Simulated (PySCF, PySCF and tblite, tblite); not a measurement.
# C₃H₆O: a scan of ring puckering, part 4 of 4

PySCF and tblite. Atoms count from 0. The steps go on from the part before.

## 24. Couplings, coordinate held at -0: B3LYP/6-31G*+pcJ-1

What the job is given:

```
{"job": {"kind": "j", "xc": "B3LYP", "basis": {"default": "6-31G*", "H": "pcJ-1"}, "nuclei": ["H"], "every": 1, "pop": false}, "charge": 0, "multiplicity": 1}
C     -0.088960     0.774633     0.158467
C     -0.956175    -0.397722    -0.309262
O      0.161547    -1.288440    -0.269947
C      1.045225    -0.253914     0.168889
H      0.026123     1.579742    -0.561879
H     -0.352512     1.183967     1.129829
H     -1.367405    -0.311344    -1.318957
H     -1.745599    -0.709487     0.380473
H      1.474281    -0.479191     1.149036
H      1.850396    -0.077730    -0.549932
```

The program printed:

```text
coarse grid: 8064 points
cycle   1  E = -193.0659214660  dE =  4.801e-01  |g| = 6.122e-01  |ddm| = 2.612e+00
cycle   2  E = -192.9511382217  dE =  1.148e-01  |g| = 9.896e-01  |ddm| = 1.394e+00
cycle   3  E = -193.1410228967  dE = -1.899e-01  |g| = 7.831e-02  |ddm| = 9.105e-01
cycle   4  E = -193.1421227620  dE = -1.100e-03  |g| = 3.594e-02  |ddm| = 8.369e-02
cycle   5  E = -193.1424336468  dE = -3.109e-04  |g| = 5.834e-03  |ddm| = 3.158e-02
cycle   6  E = -193.1424409525  dE = -7.306e-06  |g| = 4.252e-04  |ddm| = 4.569e-03
final grid: 77064 points
cycle   7  E = -193.1110928376  dE = -2.233e-05  |g| = 5.996e-03  |ddm| = 1.683e-02
cycle   8  E = -193.1110862339  dE =  6.604e-06  |g| = 8.283e-03  |ddm| = 1.035e-02
cycle   9  E = -193.1111013631  dE = -1.513e-05  |g| = 9.655e-04  |ddm| = 5.857e-03
cycle  10  E = -193.1111015456  dE = -1.825e-07  |g| = 1.777e-04  |ddm| = 9.296e-04
cycle  11  E = -193.1111015517  dE = -6.035e-09  |g| = 2.023e-05  |ddm| = 1.425e-04
cycle  12  E = -193.1111015518  dE = -8.436e-11  |g| = 5.250e-06  |ddm| = 2.085e-05
converged SCF energy = -193.1111015518

Indirect spin-spin couplings (Hz)
  i      j    bonds     total        FC       PSO       DSO        SD
  4 H    5 H    2    -11.727   -11.237     2.145    -2.634         -
  4 H    6 H    3      9.727     9.657     0.139    -0.069         -
  4 H    7 H    3      5.921     6.722     1.645    -2.446         -
  4 H    8 H    3      5.912     6.713     1.645    -2.446         -
  4 H    9 H    3      9.743     9.670     0.133    -0.060         -
  5 H    6 H    3      5.898     6.698     1.643    -2.443         -
  5 H    7 H    3      9.720     9.650     0.137    -0.066         -
  5 H    8 H    3      9.711     9.643     0.144    -0.077         -
  5 H    9 H    3      5.923     6.724     1.645    -2.445         -
  6 H    7 H    2     -6.160    -5.638     1.920    -2.442         -
  6 H    8 H    4     -0.719     0.226     1.782    -2.727         -
  6 H    9 H    4     -1.324    -0.865     0.834    -1.293         -
  7 H    8 H    4     -1.323    -0.863     0.836    -1.297         -
  7 H    9 H    4     -0.720     0.225     1.781    -2.726         -
  8 H    9 H    2     -6.163    -5.640     1.921    -2.444         -
```

Run time: 4 s. Hardware: 1 thread of Intel Xeon Platinum 8488C, shared host; peak memory 0.51 GiB.

This run: HOMO -6.58 eV, LUMO 1.38 eV; dipole 1.88 D.

## 25. Couplings, coordinate held at 15.2: B3LYP/6-31G*+pcJ-1

What the job is given:

```
{"job": {"kind": "j", "xc": "B3LYP", "basis": {"default": "6-31G*", "H": "pcJ-1"}, "nuclei": ["H"], "every": 1, "pop": false}, "charge": 0, "multiplicity": 1}
C     -0.081500     0.794339     0.115814
C     -0.947901    -0.396756    -0.300983
O      0.221018    -1.182646    -0.549372
C      1.034922    -0.254671     0.173432
H      0.057222     1.521455    -0.679324
H     -0.338335     1.297328     1.044351
H     -1.566139    -0.285207    -1.193696
H     -1.545593    -0.819843     0.513345
H      1.252801    -0.619054     1.183029
H      1.967531    -0.030706    -0.347901
```

The program printed:

```text
coarse grid: 8064 points
cycle   1  E = -193.0656010347  dE =  4.861e-01  |g| = 6.115e-01  |ddm| = 2.604e+00
cycle   2  E = -192.9460089947  dE =  1.196e-01  |g| = 9.996e-01  |ddm| = 1.411e+00
cycle   3  E = -193.1406754366  dE = -1.947e-01  |g| = 7.977e-02  |ddm| = 9.390e-01
cycle   4  E = -193.1418122873  dE = -1.137e-03  |g| = 3.694e-02  |ddm| = 8.529e-02
cycle   5  E = -193.1421407054  dE = -3.284e-04  |g| = 5.931e-03  |ddm| = 3.271e-02
cycle   6  E = -193.1421482595  dE = -7.554e-06  |g| = 4.544e-04  |ddm| = 4.824e-03
final grid: 77064 points
cycle   7  E = -193.1102317597  dE = -2.253e-05  |g| = 5.856e-03  |ddm| = 1.722e-02
cycle   8  E = -193.1102258820  dE =  5.878e-06  |g| = 7.912e-03  |ddm| = 1.012e-02
cycle   9  E = -193.1102399058  dE = -1.402e-05  |g| = 9.422e-04  |ddm| = 5.708e-03
cycle  10  E = -193.1102400771  dE = -1.714e-07  |g| = 1.716e-04  |ddm| = 8.996e-04
cycle  11  E = -193.1102400827  dE = -5.602e-09  |g| = 1.856e-05  |ddm| = 1.354e-04
cycle  12  E = -193.1102400828  dE = -6.980e-11  |g| = 4.551e-06  |ddm| = 1.928e-05
converged SCF energy = -193.1102400828

Indirect spin-spin couplings (Hz)
  i      j    bonds     total        FC       PSO       DSO        SD
  4 H    5 H    2    -10.761   -10.252     2.146    -2.655         -
  4 H    6 H    3      9.445     9.409     0.180    -0.144         -
  4 H    7 H    3      8.963     9.874     1.824    -2.735         -
  4 H    8 H    3      8.885     9.794     1.821    -2.730         -
  4 H    9 H    3      9.377     9.340     0.178    -0.141         -
  5 H    6 H    3      2.258     2.954     1.458    -2.153         -
  5 H    7 H    3      7.045     7.008     0.207    -0.170         -
  5 H    8 H    3      6.991     6.952     0.205    -0.166         -
  5 H    9 H    3      2.231     2.923     1.453    -2.145         -
  6 H    7 H    2     -5.822    -5.291     1.926    -2.457         -
  6 H    8 H    4     -1.362    -0.433     1.751    -2.680         -
  6 H    9 H    4      0.272     0.941     1.330    -1.999         -
  7 H    8 H    4     -0.710    -0.576     0.168    -0.303         -
  7 H    9 H    4     -1.362    -0.432     1.750    -2.680         -
  8 H    9 H    2     -5.768    -5.237     1.927    -2.458         -
```

Run time: 3.9 s. Hardware: 1 thread of Intel Xeon Platinum 8488C, shared host; peak memory 0.51 GiB.

This run: HOMO -6.61 eV, LUMO 1.43 eV; dipole 1.83 D.

## 26. Couplings, coordinate held at 28.8: B3LYP/6-31G*+pcJ-1

What the job is given:

```
{"job": {"kind": "j", "xc": "B3LYP", "basis": {"default": "6-31G*", "H": "pcJ-1"}, "nuclei": ["H"], "every": 1, "pop": false}, "charge": 0, "multiplicity": 1}
C     -0.080634     0.824167     0.078656
C     -0.927354    -0.394963    -0.283139
O      0.260803    -1.034314    -0.761428
C      1.010129    -0.265979     0.184965
H      0.085232     1.468392    -0.777363
H     -0.336794     1.401413     0.964236
H     -1.690172    -0.295840    -1.056904
H     -1.333112    -0.914919     0.590896
H      1.037012    -0.752958     1.164257
H      2.017982    -0.037908    -0.162100
```

The program printed:

```text
coarse grid: 8064 points
cycle   1  E = -193.0599747916  dE =  5.029e-01  |g| = 6.089e-01  |ddm| = 2.589e+00
cycle   2  E = -192.9306270573  dE =  1.293e-01  |g| = 1.019e+00  |ddm| = 1.454e+00
cycle   3  E = -193.1346310778  dE = -2.040e-01  |g| = 8.183e-02  |ddm| = 9.972e-01
cycle   4  E = -193.1358179390  dE = -1.187e-03  |g| = 3.861e-02  |ddm| = 8.774e-02
cycle   5  E = -193.1361764932  dE = -3.586e-04  |g| = 6.128e-03  |ddm| = 3.440e-02
cycle   6  E = -193.1361845621  dE = -8.069e-06  |g| = 6.023e-04  |ddm| = 5.232e-03
final grid: 77064 points
cycle   7  E = -193.1043418487  dE = -2.416e-05  |g| = 5.968e-03  |ddm| = 1.772e-02
cycle   8  E = -193.1043350098  dE =  6.839e-06  |g| = 8.329e-03  |ddm| = 1.029e-02
cycle   9  E = -193.1043501323  dE = -1.512e-05  |g| = 1.006e-03  |ddm| = 5.956e-03
cycle  10  E = -193.1043503321  dE = -1.998e-07  |g| = 1.845e-04  |ddm| = 9.812e-04
cycle  11  E = -193.1043503387  dE = -6.639e-09  |g| = 2.182e-05  |ddm| = 1.626e-04
cycle  12  E = -193.1043503388  dE = -1.020e-10  |g| = 4.931e-06  |ddm| = 2.596e-05
converged SCF energy = -193.1043503388

Indirect spin-spin couplings (Hz)
  i      j    bonds     total        FC       PSO       DSO        SD
  4 H    5 H    2     -8.433    -7.870     2.160    -2.723         -
  4 H    6 H    3      7.125     7.162     0.294    -0.330         -
  4 H    7 H    3      9.412    10.411     1.966    -2.966         -
  4 H    8 H    3      8.645     9.629     1.945    -2.929         -
  4 H    9 H    3      6.685     6.714     0.280    -0.309         -
  5 H    6 H    3      0.198     0.819     1.305    -1.926         -
  5 H    7 H    3      3.736     3.782     0.346    -0.392         -
  5 H    8 H    3      3.403     3.447     0.346    -0.390         -
  5 H    9 H    3      0.185     0.799     1.293    -1.907         -
  6 H    7 H    2     -4.561    -4.011     1.932    -2.482         -
  6 H    8 H    4     -1.678    -0.787     1.684    -2.575         -
  6 H    9 H    4      4.318     5.097     1.646    -2.424         -
  7 H    9 H    4     -1.663    -0.769     1.683    -2.577         -
  8 H    9 H    2     -4.034    -3.464     1.955    -2.526         -
```

Run time: 3.9 s. Hardware: 1 thread of Intel Xeon Platinum 8488C, shared host; peak memory 0.51 GiB.

This run: HOMO -6.68 eV, LUMO 1.56 eV; dipole 1.73 D.

## 27. The scan in numbers

What the job is given:

```
{"job": {"smiles": "C1COC1", "charge": 0, "mult": 1, "motion": "ring puckering", "what": "4-membered ring", "atoms": [0, 1, 2, 3], "ring": [0, 1, 2, 3], "study": "scan", "drives": [{"terms": [["t", [0, 1, 2, 3], 1]], "values": [-40, -32, -24, -16, -8, 0, 8, 16, 24, 32, 40]}], "seed": 401, "jobs": [{"kind": "nmr", "xc": "PBE0", "basis": "pcSseg-1", "solvent": "methanol", "every": 1, "bad": "integration grid far too coarse", "grid": 0}, {"kind": "j", "xc": "B3LYP", "basis": {"default": "6-31G*", "H": "pcJ-1"}, "nuclei": ["H"], "every": 1}], "xc": "PBE0", "basis": "pcSseg-1", "kind": "scan"}, "charge": 0, "multiplicity": 1}
C     -0.092989     0.773271     0.157669
C     -0.960334    -0.399689    -0.307531
O      0.157663    -1.290131    -0.269533
C      1.041804    -0.254838     0.167254
H      0.019382     1.578438    -0.563051
H     -0.353024     1.182340     1.129948
H     -1.374195    -0.313565    -1.316196
H     -1.748088    -0.711427     0.384032
H      1.472086    -0.478666     1.147551
H      1.846577    -0.081079    -0.552672
```

The program printed:

```text
coordinate    xTB      DFT (kcal/mol)
   -34.60    9.464    7.295
   -28.80    5.108    3.195
   -22.30    2.363    0.940
   -15.20    0.862    0.152
    -7.70    0.184    0.065
    -0.00    0.000    0.093
     7.70    0.185    0.000
    15.20    0.858    0.088
    22.30    2.366    1.044
    28.80    5.112    3.422
    34.60    9.475    7.512
```

Shieldings (ppm) of atoms that vary much, hydrogens weighed ten times:

```csv
coordinate (°),DFT energy (kcal/mol),O2,C0,H5,H4,H7
-34.6,7.29,277.3,149.7,28.61,29.61,27.53
-28.8,3.19,290.8,153.6,28.50,29.60,27.41
-22.3,0.94,304.6,157.2,28.41,29.49,27.23
-15.2,0.15,316.9,160.6,28.43,29.31,27.02
-7.7,0.07,325.0,162.9,28.58,29.07,26.82
0.0,0.09,328.2,163.7,28.82,28.82,26.64
7.7,0.00,325.3,162.8,29.08,28.59,26.53
15.2,0.09,316.9,160.4,29.31,28.44,26.52
22.3,1.04,304.3,157.1,29.50,28.42,26.63
28.8,3.42,290.5,153.4,29.60,28.50,26.82
34.6,7.51,277.3,149.6,29.61,28.61,27.04
```

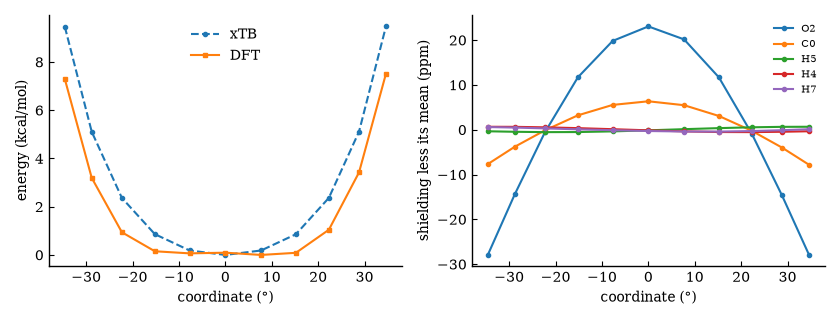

Energy and shieldings along the coordinate.

Couplings (Hz) that vary most among those listed at every point:

```csv
coordinate (°),H5–H6,H4–H7,H4–H8,H5–H9,H5–H8,H4–H9
-34.6,9.1,-0.2,-0.2,7.5,5.3,2.0
-28.8,9.4,0.2,0.2,8.6,6.7,3.4
-22.3,9.5,1.0,1.0,9.2,8.2,5.1
-15.2,9.0,2.2,2.2,8.9,9.4,7.0
-7.7,7.7,4.0,4.0,7.7,10.0,8.7
0.0,5.9,5.9,5.9,5.9,9.7,9.7
7.7,4.0,7.7,7.7,4.0,8.7,10.0
15.2,2.3,9.0,8.9,2.2,7.0,9.4
22.3,1.0,9.5,9.2,1.0,5.1,8.1
28.8,0.2,9.4,8.6,0.2,3.4,6.7
34.6,-0.2,9.1,7.5,-0.2,2.0,5.3
```

## 28. Outcome

This closing draws on all 4 parts.

| quantity | value |
| --- | --- |
| xTB energy range | 9.47 kcal/mol |

In words: A DFT level was unsound on purpose, so the values from it are not to be used.
